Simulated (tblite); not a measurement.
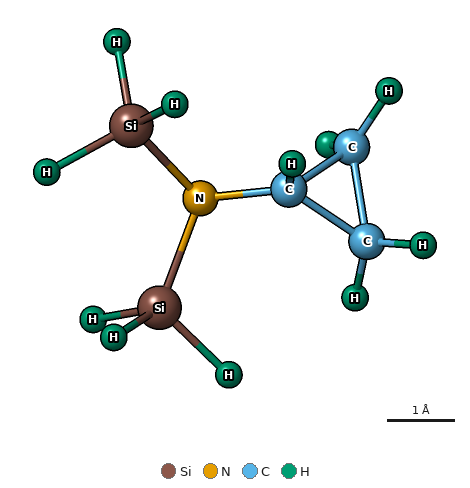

**Figure 1.** The starting structure (ball-and-stick view, seen at a tilt). Bond lengths as drawn: C–C 1.51 to 1.52 Å, C–H 1.09 to 1.12 Å, C–N 1.45 Å, H–Si 1.46 to 1.50 Å and N–Si 1.76 to 1.78 Å.

Run report: C$_{3}$H$_{11}$NSi$_{2}$, geometry relaxation (part 1 of 3)

C$_{3}$H$_{11}$NSi$_{2}$, computed with GFN2-xTB geometry optimisation, gas phase (tblite 0.8.0).

It belongs to a series of runs on one base structure; here: H on N replaced by cPr.

## The input
```
{"job": {"kind": "relax", "xc": "GFN2-xTB", "basis": "xTB"}, "charge": 0, "multiplicity": 1}
Si    -0.850600     1.932300    -0.277200
N     -0.452300     0.204400    -0.421100
Si    -1.778800    -0.835900     0.077500
C      0.778900     0.017500     0.318000
C      1.438700    -1.333400     0.447500
C      1.917100    -0.367100    -0.620800
H     -0.433500     2.675900    -1.461600
H     -0.130300     2.521700     0.886100
H     -2.303700     2.065300    -0.016400
H     -2.604900    -0.319100     1.181600
H     -2.733400    -1.078300    -1.056800
H     -1.341500    -2.195300     0.474500
H      0.999500     0.781200     1.091800
H      2.150700    -1.389000     1.312500
H      0.883600    -2.229400     0.170800
H      1.639500    -0.688300    -1.641000
H      2.814200     0.249500    -0.475200
```

The first line tells a small driver script what to run in tblite; the rest is the geometry in Å.

Run on 1 CPU thread, shared host.

Launched with:
```bash
OMP_NUM_THREADS=1 python <driver script> task.json out
```

## The program's output
```
step      E/eV     max force
  0    -500.92148    2.048
  1    -501.09995    1.652
  2    -501.27732    0.915
  3    -501.33157    0.588
  4    -501.38794    0.508
  5    -501.42072    0.464
  6    -501.45398    0.390
  7    -501.47490    0.349
  8    -501.49400    0.274
  9    -501.51042    0.333
 10    -501.52692    0.339
 11    -501.54463    0.340
 12    -501.56414    0.336
 13    -501.58044    0.257
 14    -501.59032    0.205
 15    -501.59722    0.185
 16    -501.60454    0.227
 17    -501.61252    0.239
 18    -501.62007    0.191
 19    -501.62587    0.214
 20    -501.63041    0.203
 21    -501.63515    0.164
 22    -501.63987    0.177
 23    -501.64354    0.146
 24    -501.64631    0.177
 25    -501.64906    0.164
 26    -501.65253    0.153
 27    -501.65646    0.139
 28    -501.65981    0.165
 29    -501.66198    0.153
 30    -501.66340    0.085
 31    -501.66447    0.072
 32    -501.66534    0.082
 33    -501.66607    0.104
 34    -501.66676    0.085
 35    -501.66747    0.067
 36    -501.66817    0.068
 37    -501.66887    0.065
 38    -501.66961    0.074
 39    -501.67047    0.073
 40    -501.67141    0.067
 41    -501.67231    0.072
 42    -501.67311    0.069
 43    -501.67391    0.075
 44    -501.67481    0.067
 45    -501.67571    0.077
 46    -501.67638    0.063
 47    -501.67680    0.048
 48    -501.67715    0.052
 49    -501.67765    0.064
 50    -501.67843    0.089
 51    -501.67941    0.083
 52    -501.68033    0.087
 53    -501.68104    0.087
 54    -501.68167    0.076
 55    -501.68246    0.078
 56    -501.68353    0.079
 57    -501.68483    0.087
 58    -501.68613    0.085
 59    -501.68752    0.099
 60    -501.68922    0.108
 61    -501.69171    0.109
 62    -501.69510    0.150
 63    -501.69982    0.153
 64    -501.70421    0.254
 65    -501.71027    0.331
 66    -501.71600    0.248
 67    -501.72142    0.128
 68    -501.72364    0.143
 69    -501.72749    0.153
 70    -501.73009    0.133
 71    -501.73294    0.093
 72    -501.73475    0.101
 73    -501.73646    0.114
 74    -501.73782    0.095
 75    -501.73900    0.111
 76    -501.73990    0.060
 77    -501.74054    0.060
 78    -501.74096    0.056
 79    -501.74154    0.052
 80    -501.74210    0.051
 81    -501.74247    0.040
 82    -501.74266    0.030
 83    -501.74280    0.032
 84    -501.74297    0.040
 85    -501.74317    0.033
 86    -501.74333    0.032
 87    -501.74342    0.026
 88    -501.74348    0.019
 89    -501.74355    0.018
 90    -501.74363    0.026
 91    -501.74371    0.029
 92    -501.74378    0.025
 93    -501.74383    0.016
 94    -501.74388    0.022
 95    -501.74397    0.024
 96    -501.74408    0.025
 97    -501.74419    0.023
 98    -501.74426    0.022
 99    -501.74431    0.025
100    -501.74438    0.025
101    -501.74453    0.047
102    -501.74477    0.062
103    -501.74505    0.057
104    -501.74525    0.028
105    -501.74536    0.026
106    -501.74546    0.030
107    -501.74565    0.044
108    -501.74601    0.053
109    -501.74642    0.041
110    -501.74671    0.031
111    -501.74692    0.036
112    -501.74709    0.034
113    -501.74733    0.036
114    -501.74776    0.060
115    -501.74842    0.074
116    -501.74933    0.081
117    -501.75016    0.069
118    -501.75072    0.047
119    -501.75085    0.042
120    -501.75106    0.052
121    -501.75122    0.036
122    -501.75156    0.023
123    -501.75184    0.044
124    -501.75200    0.030
125    -501.75214    0.027
126    -501.75221    0.020
127    -501.75231    0.018
128    -501.75235    0.017
129    -501.75239    0.013
130    -501.75242    0.011
131    -501.75246    0.010
132    -501.75248    0.007
```

## Trajectory as extended XYZ (Å, eV, eV/Å), 28 of the 133 frames kept, from step=0 to step=132
```
17
Properties=species:S:1:pos:R:3:forces:R:3 step=0 energy=-500.92148
Si   -0.8506    1.9323   -0.2772   -0.4190   0.0320  -0.0690
N    -0.4523    0.2044   -0.4211   -0.8940   0.6810   1.7120
Si   -1.7788   -0.8359    0.0775   -0.6550  -0.7190  -0.4790
C     0.7789    0.0175    0.3180    0.7190  -0.4500  -1.1530
C     1.4387   -1.3334    0.4475    0.9080   0.9110   0.7700
C     1.9171   -0.3671   -0.6208   -0.2090  -0.0320   0.3060
H    -0.4335    2.6759   -1.4616    0.0370  -0.1720  -0.0880
H    -0.1303    2.5217    0.8861   -0.2590  -0.0830  -0.2610
H    -2.3037    2.0653   -0.0164    0.3760   0.0720  -0.1780
H    -2.6049   -0.3191    1.1816    0.1530  -0.0230   0.0140
H    -2.7334   -1.0783   -1.0568    0.5470   0.3260   0.2750
H    -1.3415   -2.1953    0.4745    0.0920   0.4050  -0.0580
H     0.9995    0.7812    1.0918   -0.0260  -0.8030  -0.5010
H     2.1507   -1.3890    1.3125   -1.0020  -0.3910  -0.7260
H     0.8836   -2.2294    0.1708    0.4960   0.4070   0.1050
H     1.6395   -0.6883   -1.6410    0.3180   0.7130   0.6760
H     2.8142    0.2495   -0.4752   -0.1830  -0.8730  -0.3470
17
Properties=species:S:1:pos:R:3:forces:R:3 step=5 energy=-501.42072
Si   -0.8788    1.9575   -0.2783   -0.1540  -0.0120   0.0250
N    -0.5477    0.2450   -0.2173    0.1300   0.1330   0.0140
Si   -1.8300   -0.8793    0.0826   -0.1770  -0.1420  -0.0550
C     0.7772    0.0155    0.2658    0.2440  -0.0620   0.2700
C     1.4595   -1.2961    0.4519    0.1610  -0.2210   0.2600
C     1.9219   -0.3642   -0.6206   -0.0660   0.1790  -0.1810
H    -0.4265    2.6424   -1.4840    0.0410  -0.1710  -0.1440
H    -0.1618    2.5248    0.8590    0.0430   0.2320   0.1200
H    -2.3039    2.0838   -0.0436   -0.1990   0.1130  -0.1370
H    -2.5979   -0.3320    1.1865   -0.3030  -0.0380   0.2590
H    -2.6983   -1.0383   -1.0853    0.1220   0.1140  -0.0980
H    -1.3113   -2.1776    0.4729    0.1270  -0.1250   0.0090
H     1.0250    0.7132    1.0464    0.2500   0.3000   0.2500
H     2.0952   -1.4327    1.3247   -0.2060   0.1180  -0.1330
H     0.9482   -2.1914    0.1722   -0.0970  -0.2970  -0.2360
H     1.6680   -0.6268   -1.6306    0.0400  -0.0390  -0.2100
H     2.8543    0.1682   -0.5121    0.0440  -0.0820  -0.0130
17
Properties=species:S:1:pos:R:3:forces:R:3 step=10 energy=-501.52692
Si   -0.9090    1.9685   -0.2600    0.1050  -0.0170   0.0430
N    -0.5489    0.2619   -0.1153   -0.0530   0.0440   0.0690
Si   -1.8502   -0.8898    0.1063    0.1960   0.1850   0.2060
C     0.8052    0.0228    0.3092   -0.1890   0.0180  -0.0750
C     1.4613   -1.3162    0.4337   -0.1770   0.0710  -0.0290
C     1.9117   -0.3607   -0.6333    0.0240  -0.0250   0.0260
H    -0.4208    2.5650   -1.5173   -0.0560  -0.2020   0.1080
H    -0.1796    2.5932    0.8614   -0.1420   0.0990  -0.1150
H    -2.3544    2.1245   -0.0988    0.0950   0.0140  -0.0890
H    -2.6699   -0.3739    1.2287    0.0130  -0.2280  -0.2060
H    -2.6505   -0.9912   -1.1239    0.1350   0.0670   0.0870
H    -1.2772   -2.1898    0.4677   -0.0840   0.1020  -0.0460
H     1.1037    0.7410    1.0781    0.0360  -0.1990  -0.0890
H     2.0596   -1.4340    1.3200    0.2350  -0.1660   0.0160
H     0.9616   -2.2208    0.1216   -0.0600   0.1440   0.0130
H     1.6809   -0.6085   -1.6574   -0.1790  -0.0130   0.0240
H     2.8695    0.1199   -0.5307    0.1030   0.1060   0.0580
17
Properties=species:S:1:pos:R:3:forces:R:3 step=15 energy=-501.59722
Si   -0.9212    1.9780   -0.2329    0.0410   0.0500  -0.0570
N    -0.5450    0.2941   -0.0143    0.0210  -0.0330   0.0290
Si   -1.8255   -0.8651    0.1533   -0.0230  -0.1020  -0.0880
C     0.8170    0.0296    0.3340    0.0840  -0.0060   0.0670
C     1.4458   -1.3206    0.4258    0.1640  -0.0320  -0.0790
C     1.9025   -0.3584   -0.6368   -0.0420  -0.0070   0.0030
H    -0.4250    2.4299   -1.5269    0.1090   0.0290  -0.1460
H    -0.2358    2.7018    0.8389   -0.0200   0.0900   0.0430
H    -2.3658    2.1635   -0.1775   -0.0090  -0.0610   0.0480
H    -2.7487   -0.4789    1.2219   -0.0070   0.0270   0.0520
H    -2.5506   -0.9228   -1.1147   -0.0250   0.0360  -0.0800
H    -1.2700   -2.1749    0.4517    0.0450  -0.0850   0.0590
H     1.1820    0.7171    1.0930   -0.0740   0.0530   0.1130
H     2.0824   -1.4846    1.2840    0.0440  -0.1180  -0.0720
H     0.9380   -2.2060    0.0789   -0.1190   0.0920   0.1000
H     1.6364   -0.5942   -1.6568   -0.0520   0.0420   0.0600
H     2.8767    0.1035   -0.5315   -0.1370   0.0250  -0.0520
17
Properties=species:S:1:pos:R:3:forces:R:3 step=20 energy=-501.63041
Si   -0.9014    1.9864   -0.2448    0.0080  -0.0960  -0.0240
N    -0.5366    0.2975    0.0261   -0.0020   0.0090   0.0690
Si   -1.8153   -0.8763    0.1539   -0.0150   0.0130  -0.0370
C     0.8320    0.0297    0.3687   -0.0370   0.0060   0.0940
C     1.4650   -1.3267    0.4180   -0.1470   0.0290   0.1370
C     1.8849   -0.3517   -0.6366   -0.0560   0.0770   0.0120
H    -0.3911    2.3858   -1.5641    0.0360  -0.0050   0.0950
H    -0.2708    2.7697    0.8319   -0.0120  -0.0490  -0.1210
H    -2.3553    2.1502   -0.1900    0.0970  -0.0550  -0.0100
H    -2.7657   -0.5174    1.2172    0.0700   0.0160  -0.0280
H    -2.5193   -0.8877   -1.1330    0.0270  -0.0310   0.0130
H    -1.2605   -2.1918    0.4638   -0.0240   0.0310  -0.0160
H     1.1842    0.7162    1.1342    0.0500   0.0230   0.0510
H     2.1271   -1.5503    1.2429    0.0130   0.0470  -0.0480
H     0.8814   -2.1699    0.0973   -0.0080  -0.0990  -0.0530
H     1.5853   -0.5748   -1.6466   -0.0610   0.0770  -0.0650
H     2.8489    0.1230   -0.5490    0.0630   0.0080  -0.0670
17
Properties=species:S:1:pos:R:3:forces:R:3 step=24 energy=-501.64631
Si   -0.8888    1.9709   -0.2539   -0.0150   0.0440   0.0110
N    -0.5355    0.3006    0.0882    0.0040   0.0110   0.0060
Si   -1.8110   -0.8800    0.1521    0.0220   0.0100   0.0120
C     0.8353    0.0365    0.4098    0.0130  -0.0250   0.0010
C     1.4468   -1.3254    0.4246    0.1100  -0.0310  -0.1350
C     1.8599   -0.3380   -0.6307   -0.0250   0.0280  -0.0140
H    -0.3599    2.3485   -1.5676    0.0510  -0.0180   0.0120
H    -0.2952    2.8047    0.7964    0.0860  -0.0170  -0.0150
H    -2.3357    2.1330   -0.2081   -0.0580  -0.0500  -0.0430
H    -2.7664   -0.5405    1.2114   -0.0060   0.0460   0.0000
H    -2.4889   -0.8698   -1.1479    0.0210  -0.0460   0.0110
H    -1.2579   -2.1934    0.4647   -0.0250  -0.0170  -0.0340
H     1.2062    0.7195    1.1724   -0.0010  -0.0340   0.0130
H     2.1476   -1.5772    1.2067   -0.0180   0.0600   0.0510
H     0.8566   -2.1646    0.0946    0.0200   0.0280   0.0090
H     1.5424   -0.5352   -1.6439   -0.1330   0.0540   0.0540
H     2.8374    0.1224   -0.5788   -0.0450  -0.0410   0.0630
17
Properties=species:S:1:pos:R:3:forces:R:3 step=29 energy=-501.66198
Si   -0.8797    1.9630   -0.2597    0.0120   0.0190   0.0140
N    -0.5312    0.3077    0.1512   -0.0200   0.0130  -0.0270
Si   -1.7991   -0.8788    0.1564   -0.0280  -0.0350   0.0060
C     0.8412    0.0355    0.4517   -0.0090   0.0150  -0.0250
C     1.4527   -1.3283    0.4061   -0.0770   0.0290   0.1290
C     1.8256   -0.3136   -0.6302    0.0210  -0.0140  -0.0060
H    -0.3058    2.3041   -1.5647   -0.0010  -0.0260  -0.0270
H    -0.2823    2.8328    0.7545    0.0510   0.0080   0.0570
H    -2.3326    2.0919   -0.2452    0.0120   0.0010  -0.0440
H    -2.7660   -0.5422    1.2025   -0.0470   0.0430   0.0160
H    -2.4495   -0.8736   -1.1583    0.0140  -0.0200   0.0110
H    -1.2669   -2.2031    0.4517    0.0080  -0.0380   0.0020
H     1.2261    0.7037    1.2197   -0.0160  -0.0500   0.0310
H     2.1648   -1.5800    1.1786    0.0270  -0.0070  -0.0430
H     0.8407   -2.1552    0.0923    0.0270  -0.0460  -0.0150
H     1.4413   -0.4676   -1.6259   -0.0030   0.0320  -0.0240
H     2.8137    0.1156   -0.5906    0.0290   0.0760  -0.0550
17
Properties=species:S:1:pos:R:3:forces:R:3 step=34 energy=-501.66676
Si   -0.8728    1.9673   -0.2585    0.0320  -0.0330   0.0020
N    -0.5355    0.3083    0.1493    0.0010  -0.0270   0.0310
Si   -1.8018   -0.8843    0.1602    0.0090   0.0320   0.0410
C     0.8365    0.0366    0.4564   -0.0240  -0.0210   0.0150
C     1.4471   -1.3261    0.4109    0.0370   0.0020  -0.0770
C     1.8197   -0.3079   -0.6283   -0.0190   0.0150   0.0040
H    -0.2946    2.2958   -1.5664   -0.0020  -0.0070  -0.0030
H    -0.2615    2.8297    0.7588   -0.0060  -0.0190   0.0050
H    -2.3268    2.0818   -0.2614    0.0170   0.0440  -0.0200
H    -2.7712   -0.5251    1.2013   -0.0010  -0.0090  -0.0260
H    -2.4439   -0.8871   -1.1571   -0.0090  -0.0130  -0.0120
H    -1.2706   -2.2131    0.4500   -0.0120   0.0210   0.0250
H     1.2199    0.6915    1.2368   -0.0350  -0.0070  -0.0030
H     2.1737   -1.5754    1.1705   -0.0070   0.0000  -0.0030
H     0.8472   -2.1625    0.0930    0.0350   0.0250   0.0060
H     1.4204   -0.4476   -1.6219    0.0250  -0.0080   0.0210
H     2.8071    0.1301   -0.6036   -0.0410   0.0050  -0.0050
17
Properties=species:S:1:pos:R:3:forces:R:3 step=39 energy=-501.67047
Si   -0.8560    1.9601   -0.2573   -0.0360   0.0130  -0.0190
N    -0.5409    0.3052    0.1801   -0.0140   0.0070  -0.0060
Si   -1.8051   -0.8839    0.1721   -0.0350  -0.0420  -0.0490
C     0.8307    0.0292    0.4742    0.0310   0.0160  -0.0170
C     1.4544   -1.3254    0.3987   -0.0020  -0.0180   0.0340
C     1.8031   -0.2896   -0.6277    0.0200  -0.0110  -0.0150
H    -0.2779    2.2653   -1.5707    0.0400  -0.0060   0.0090
H    -0.2524    2.8309    0.7579   -0.0030  -0.0310  -0.0150
H    -2.3080    2.0936   -0.2959    0.0090   0.0270   0.0170
H    -2.7899   -0.5222    1.1927   -0.0310   0.0060   0.0160
H    -2.4262   -0.8973   -1.1570   -0.0110  -0.0050   0.0050
H    -1.2769   -2.2131    0.4617    0.0050   0.0080   0.0520
H     1.2101    0.6750    1.2624    0.0310   0.0080   0.0160
H     2.1866   -1.5788    1.1507    0.0370   0.0120   0.0070
H     0.8585   -2.1639    0.0856   -0.0190  -0.0270  -0.0550
H     1.3954   -0.4243   -1.6168   -0.0370   0.0000  -0.0280
H     2.7875    0.1513   -0.6207    0.0160   0.0430   0.0490
17
Properties=species:S:1:pos:R:3:forces:R:3 step=44 energy=-501.67481
Si   -0.8474    1.9518   -0.2627    0.0160  -0.0170  -0.0020
N    -0.5515    0.2948    0.1838    0.0080  -0.0080  -0.0280
Si   -1.8212   -0.8910    0.1753    0.0210   0.0260   0.0330
C     0.8239    0.0216    0.4762   -0.0400  -0.0320   0.0140
C     1.4645   -1.3271    0.3893   -0.0190   0.0320   0.0030
C     1.7978   -0.2774   -0.6300   -0.0210   0.0300   0.0240
H    -0.2520    2.2529   -1.5690    0.0380  -0.0130   0.0030
H    -0.2332    2.7986    0.7636    0.0060   0.0190   0.0010
H    -2.2919    2.1252   -0.3138   -0.0430  -0.0040   0.0190
H    -2.8129   -0.5048    1.1846   -0.0050  -0.0140  -0.0290
H    -2.4338   -0.9237   -1.1569   -0.0060  -0.0110  -0.0020
H    -1.2843   -2.2078    0.5016    0.0020  -0.0030   0.0380
H     1.1974    0.6595    1.2767    0.0100  -0.0210  -0.0560
H     2.2039   -1.5665    1.1417   -0.0360  -0.0270  -0.0490
H     0.8819   -2.1727    0.0617    0.0280   0.0330   0.0140
H     1.3813   -0.4119   -1.6179    0.0420   0.0320   0.0300
H     2.7705    0.1907   -0.6140   -0.0020  -0.0240  -0.0130
17
Properties=species:S:1:pos:R:3:forces:R:3 step=49 energy=-501.67765
Si   -0.8396    1.9450   -0.2677   -0.0050   0.0270   0.0120
N    -0.5578    0.2906    0.1966   -0.0180   0.0080  -0.0030
Si   -1.8257   -0.8943    0.1840   -0.0080  -0.0210   0.0160
C     0.8156    0.0149    0.4884    0.0170   0.0480  -0.0310
C     1.4651   -1.3246    0.3799    0.0090  -0.0260  -0.0580
C     1.7855   -0.2585   -0.6265    0.0250  -0.0240  -0.0160
H    -0.2147    2.2227   -1.5669    0.0000  -0.0080   0.0180
H    -0.2263    2.7971    0.7571   -0.0050   0.0050  -0.0130
H    -2.2845    2.1394   -0.3287    0.0310  -0.0290   0.0060
H    -2.8378   -0.5064    1.1704   -0.0100   0.0090  -0.0060
H    -2.4249   -0.9382   -1.1552    0.0110  -0.0250   0.0100
H    -1.2880   -2.2040    0.5400    0.0020   0.0090   0.0200
H     1.1988    0.6456    1.2865   -0.0250   0.0320   0.0420
H     2.2142   -1.5755    1.1158   -0.0010  -0.0040   0.0320
H     0.8913   -2.1705    0.0439   -0.0390  -0.0160  -0.0250
H     1.3653   -0.3831   -1.6124    0.0130   0.0210  -0.0200
H     2.7567    0.2119   -0.6151    0.0040  -0.0060   0.0160
17
Properties=species:S:1:pos:R:3:forces:R:3 step=54 energy=-501.68167
Si   -0.8310    1.9428   -0.2683    0.0190  -0.0220  -0.0050
N    -0.5674    0.2846    0.1907    0.0190  -0.0030   0.0050
Si   -1.8334   -0.9026    0.2018   -0.0060   0.0180  -0.0140
C     0.8088    0.0147    0.4814   -0.0040  -0.0540   0.0230
C     1.4636   -1.3248    0.3531   -0.0210   0.0170   0.0450
C     1.7869   -0.2405   -0.6317   -0.0130   0.0140   0.0130
H    -0.1692    2.1956   -1.5532   -0.0350   0.0270  -0.0120
H    -0.2120    2.7915    0.7547   -0.0120   0.0200   0.0160
H    -2.2722    2.1448   -0.3317    0.0000  -0.0080  -0.0210
H    -2.8747   -0.4944    1.1481    0.0080   0.0280   0.0240
H    -2.4192   -0.9828   -1.1416    0.0230  -0.0430  -0.0090
H    -1.2908   -2.1934    0.6118    0.0080   0.0000   0.0180
H     1.1743    0.6396    1.2953    0.0230  -0.0550  -0.0200
H     2.2052   -1.5842    1.0964   -0.0130   0.0170  -0.0300
H     0.8934   -2.1718    0.0084   -0.0280   0.0570  -0.0410
H     1.3750   -0.3409   -1.6243    0.0160  -0.0040   0.0040
H     2.7556    0.2339   -0.6008    0.0150  -0.0090   0.0070
17
Properties=species:S:1:pos:R:3:forces:R:3 step=59 energy=-501.68752
Si   -0.8106    1.9354   -0.2678   -0.0360   0.0290  -0.0070
N    -0.5753    0.2780    0.2010   -0.0230   0.0110   0.0020
Si   -1.8432   -0.9087    0.2263    0.0240  -0.0170   0.0260
C     0.7987    0.0040    0.4866    0.0100   0.0830  -0.0130
C     1.4514   -1.3242    0.3205    0.0100  -0.0200  -0.0860
C     1.7830   -0.2117   -0.6310    0.0190   0.0010   0.0080
H    -0.1274    2.1654   -1.5437   -0.0200   0.0440  -0.0370
H    -0.2083    2.8058    0.7498   -0.0180  -0.0310   0.0030
H    -2.2488    2.1367   -0.3564   -0.0380   0.0130  -0.0250
H    -2.9149   -0.4677    1.1275    0.0600   0.0220  -0.0300
H    -2.3845   -1.0650   -1.1303    0.0180  -0.0260   0.0110
H    -1.2922   -2.1733    0.7123   -0.0230   0.0420   0.0110
H     1.1629    0.6043    1.3152    0.0430   0.0200   0.0720
H     2.1927   -1.5988    1.0556   -0.0130  -0.0980  -0.0110
H     0.8675   -2.1422   -0.0639    0.0170  -0.0700   0.0110
H     1.3855   -0.2781   -1.6326   -0.0150  -0.0230   0.0330
H     2.7565    0.2520   -0.5791   -0.0150   0.0200   0.0310
```

The GFN2-xTB geometry optimisation behind this (17 atoms in its input) took 0.89 s (wall time) on one thread of Arm Neoverse V1, with a peak memory of 0.18 GiB. The machine was shared with other jobs, which can slow a run.
